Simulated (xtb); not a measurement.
**C3H4BBr (SMILES C#CB(C)Br) at GFN0-xTB**

Aim: the vertical singlet–triplet gap of C3H4BBr at GFN0-xTB, from 2 runs. 

The calculation is run with xtb 6.7.1.

13 further runs of the same task are left out: 13 set aside as unsound or not needed.

### 1 Starting point

C3H4BBr: 9 atoms, total charge 0, spin state singlet. SMILES: `C#CB(C)Br`. The shape is that of a GFN2-xTB optimisation.

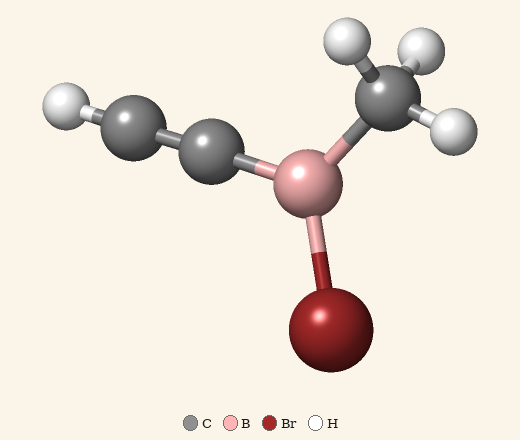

Viewed from a chosen angle; carbon grey, boron pink, bromine red, hydrogen white.

### 2 Energy and forces at GFN0-xTB

coord reads:

```
$coord
      3.632752810197      2.513411334797      1.115656509457  c
      1.794087085458      1.543811757513      0.183133358737  c
     -0.499945943531      0.385012800631     -1.034776231323  b
     -1.885549829890     -1.940125120370      0.209324962825  c
     -1.664281797958      1.784430584962     -4.100497820564  br
      5.246994660375      3.327146301322      1.942090435539  h
     -0.597984934877     -3.539381442379      0.398543239684  h
     -3.533013065339     -2.581082427320     -0.841551735080  h
     -2.493058984435     -1.493223789157      2.128096177986  h
$end
```

The run is started by

```console
$ xtb coord -c 0 --json --grad --gfn 0 -P 1 > xtb.out
```

What it wrote:

```text
* xtb version 6.7.1
[...]
          :  # basis functions                  34          :
[...]
          :  # electrons                        26          :
[...]
 Zeroth order Hamiltonian       ...        0 min,  0.000 sec ( 11.148%)
[...]
         ::                     SUMMARY                     ::
         :::::::::::::::::::::::::::::::::::::::::::::::::::::
         :: total energy             -13.536385073958 Eh    ::
         :: gradient norm              0.019377987453 Eh/a0 ::
         :: HOMO-LUMO gap              3.752452203446 eV    ::
         ::.................................................::
         :: H0 energy                -13.713644770031 Eh    ::
         :: repulsion energy           0.234736472775 Eh    ::
         :: electrostat energy        -0.029602705719 Eh    ::
         :: -> Gsolv                   0.000000000000 Eh    ::
         ::    -> Gsasa                0.000000000000 Eh    ::
         ::    -> Gshift               0.000000000000 Eh    ::
         :: dispersion energy         -0.002300118808 Eh    ::
         :: short-range corr.         -0.025573952175 Eh    ::
         :: add. restraining           0.000000000000 Eh    ::
         :: total charge               0.000000000000 e     ::
         :::::::::::::::::::::::::::::::::::::::::::::::::::::
[...]
        13        2.0000           -0.4185137             -11.3883 (HOMO)
        14                         -0.2806136              -7.6359 (LUMO)
[...]
     #   Z          covCN         q      C6AA      α(0)
     1   6 c        1.909    -0.256    39.439    10.131
     2   6 c        1.930     0.071    29.818     8.808
     3   5 b        2.653     0.077    34.742     9.662
     4   6 c        3.690    -0.314    30.456     7.989
     5  35 br       0.910    -0.221   186.657    22.043
     6   1 h        0.928     0.197     1.112     1.649
     7   1 h        0.924     0.143     1.438     1.875
     8   1 h        0.925     0.160     1.326     1.800
     9   1 h        0.924     0.143     1.439     1.876
[...]
     #   Z sym  total        # sym  WBO       # sym  WBO       # sym  WBO
 ---------------------------------------------------------------------------
     1   6 c    3.965 --     2 c    2.883     6 h    0.964
     2   6 c    3.836 --     1 c    2.883     3 b    0.917
     3   5 b    2.935 --     5 br   0.990     4 c    0.938     2 c    0.917
     4   6 c    3.905 --     8 h    0.979     9 h    0.969     7 h    0.968
                             3 b    0.938
     5  35 br   1.095 --     3 b    0.990
     6   1 h    0.986 --     1 c    0.964
     7   1 h    0.984 --     4 c    0.968
     8   1 h    0.984 --     4 c    0.979
     9   1 h    0.984 --     4 c    0.969
 ---------------------------------------------------------------------------
[...]
          | TOTAL ENERGY              -13.536385073958 Eh   |
          | GRADIENT NORM               0.019377987453 Eh/α |
          | HOMO-LUMO GAP               3.752452203446 eV   |
           -------------------------------------------------
[...]
```

Standard error:

```text
normal termination of xtb
```

It took 0.039 s on 1 thread of Intel Xeon Platinum 8559C (Emerald Rapids), shared host.

### 3 The triplet

in.coord reads:

```
$coord angs
     1.9223700     1.3300400     0.5903800  C
     0.9493900     0.8169500     0.0969100  C
    -0.2645600     0.2037400    -0.5475800  B
    -0.9977900    -1.0266700     0.1107700  C
    -0.8807000     0.9442800    -2.1698900  Br
     2.7765900     1.7606500     1.0277100  H
    -0.3164400    -1.8729600     0.2109000  H
    -1.8695900    -1.3658500    -0.4453300  H
    -1.3192700    -0.7901800     1.1261400  H
$end
```

The run is started by

```console
$ xtb in.coord --gfn0 --chrg 0 -u 2 --json --grad -P 1 | tee run.log
```

What it wrote (excerpt; [...] marks lines left out):

```text
* xtb version 6.7.1
[...]
[WARNING] Please study the warnings concerning your input carefully
-1- prog_main_parseArguments: The use of '--gfn0' is discouraged, please use '--gfn 0' next time
########################################################################
[...]
          :  # basis functions                  34          :
[...]
          :  # electrons                        26          :
[...]
 Zeroth order Hamiltonian       ...        0 min,  0.000 sec ( 11.357%)
[...]
         ::                     SUMMARY                     ::
         :::::::::::::::::::::::::::::::::::::::::::::::::::::
         :: total energy             -13.398489457358 Eh    ::
         :: gradient norm              0.114590176980 Eh/a0 ::
         :: HOMO-LUMO gap              1.547328110102 eV    ::
         ::.................................................::
         :: H0 energy                -13.575749153437 Eh    ::
         :: repulsion energy           0.234736472781 Eh    ::
         :: electrostat energy        -0.029602705719 Eh    ::
         :: -> Gsolv                   0.000000000000 Eh    ::
         ::    -> Gsasa                0.000000000000 Eh    ::
         ::    -> Gshift               0.000000000000 Eh    ::
         :: dispersion energy         -0.002300118808 Eh    ::
         :: short-range corr.         -0.025573952175 Eh    ::
         :: add. restraining           0.000000000000 Eh    ::
         :: total charge              -0.000000000000 e     ::
         :::::::::::::::::::::::::::::::::::::::::::::::::::::
[...]
        14        1.0000           -0.2806136              -7.6359 (HOMO)
        15                         -0.2237504              -6.0886 (LUMO)
[...]
          | TOTAL ENERGY              -13.398489457358 Eh   |
          | GRADIENT NORM               0.114590176980 Eh/α |
          | HOMO-LUMO GAP               1.547328110102 eV   |
           -------------------------------------------------
[...]
```

Standard error:

```text
normal termination of xtb
```

It took 0.039 s on 1 thread of Intel Xeon Platinum 8559C (Emerald Rapids), shared host.

### 4 Outcome

Level: GFN0-xTB.

```
                                        quantity         value
                           singlet: total energy  -13.53639 Eh
                          singlet: dipole moment        2.00 D
                            singlet: HOMO energy     -11.39 eV
                            singlet: LUMO energy      -7.64 eV
                          singlet: HOMO–LUMO gap       3.75 eV
                      singlet: dispersion energy  -6.04 kJ/mol
               singlet: largest force on an atom    0.504 eV/Å
         singlet: mean polarisability (D4 model)    65.8 bohr³
                           triplet: total energy  -13.39849 Eh
                          triplet: dipole moment        8.20 D
            triplet: HOMO energy (partly filled)      -7.64 eV
                            triplet: LUMO energy      -6.09 eV
                      triplet: dispersion energy  -6.04 kJ/mol
               triplet: largest force on an atom    4.756 eV/Å
         triplet: mean polarisability (D4 model)    65.8 bohr³
vertical energy of the triplet above the singlet      3.752 eV
```

The method runs without spin polarisation, so open shells lack the exchange term that lowers high spin: such gaps come out too high and can have the wrong sign. The largest force (singlet) is 0.50 eV/Å: the shape isn't a stationary point for this species at this level. At this shape the triplet lies 3.75 eV (87 kcal/mol) above the singlet.
